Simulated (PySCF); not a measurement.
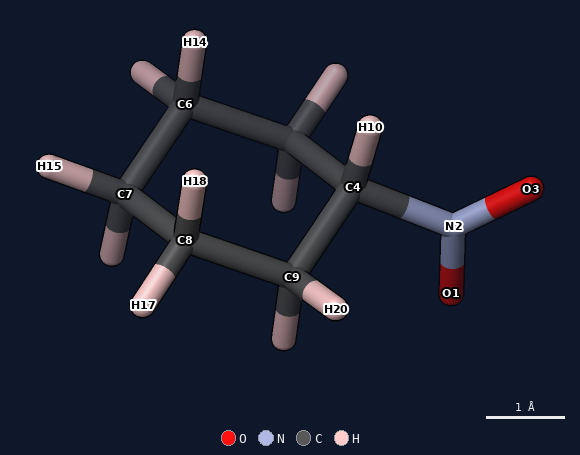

Starting structure of C6H11NO2. The picture is a stick view, seen from a free direction.

The start comes from GFN2-xTB.

The calculation used PBE0-D3(BJ)/def2-SVP geometry optimisation, gas phase in PySCF.

```xyz
20

O     2.2998    0.5265    1.6717
N     2.3852    0.1384    0.5312
O     3.4180   -0.0935   -0.0508
C     1.1240   -0.0694   -0.2112
C     0.2901   -1.1217    0.5202
C    -1.0508   -1.3088   -0.1831
C    -1.8059    0.0145   -0.2566
C    -0.9701    1.0629   -0.9839
C     0.3708    1.2590   -0.2831
H     1.4011   -0.4163   -1.2112
H     0.1282   -0.7864    1.5469
H     0.8328   -2.0690    0.5515
H    -1.6425   -2.0480    0.3587
H    -0.8819   -1.6897   -1.1928
H    -2.7547   -0.1291   -0.7753
H    -2.0255    0.3636    0.7543
H    -1.5050    2.0132   -1.0129
H    -0.7985    0.7436   -2.0143
H     0.2097    1.6242    0.7335
H     0.9702    1.9967   -0.8212
```

Predict the outcome.

The atom that moves furthest after the best rigid fit is H16 (0.057 Å). Largest moves by element: H 0.057 Å, O 0.049 Å, C 0.026 Å, N 0.025 Å. Some distances before and after: N2–C4 1.478 → 1.503 Å, C4–C5 1.529 → 1.523 Å, C4–H10 1.094 → 1.099 Å. Among the angles between lasting bonds that change: N2–C4–H10 106.7° → 104.1°. The energy falls by 4.60 kJ/mol in 4 geometry steps. The run took 73 s on 1 thread of Arm Neoverse V2 (shared host).

Final geometry:

```xyz
20

O     2.3467    0.5150    1.6809
N     2.4106    0.1390    0.5323
O     3.4291   -0.0811   -0.0799
C     1.1105   -0.0651   -0.1931
C     0.2872   -1.1271    0.5229
C    -1.0587   -1.3112   -0.1707
C    -1.8163    0.0078   -0.2796
C    -0.9757    1.0720   -0.9773
C     0.3697    1.2623   -0.2849
H     1.4124   -0.4123   -1.1911
H     0.1397   -0.7989    1.5647
H     0.8465   -2.0755    0.5548
H    -1.6556   -2.0583    0.3753
H    -0.8960   -1.7249   -1.1821
H    -2.7679   -0.1399   -0.8140
H    -2.0784    0.3601    0.7340
H    -1.5128    2.0326   -1.0098
H    -0.8078    0.7759   -2.0283
H     0.2233    1.6420    0.7394
H     0.9885    1.9984   -0.8220
```

After the run, drawn alike:

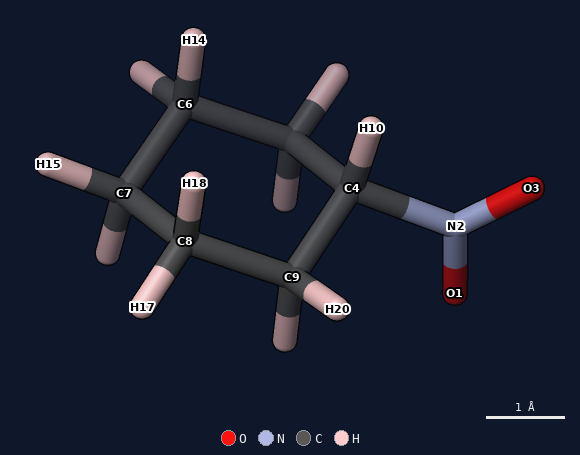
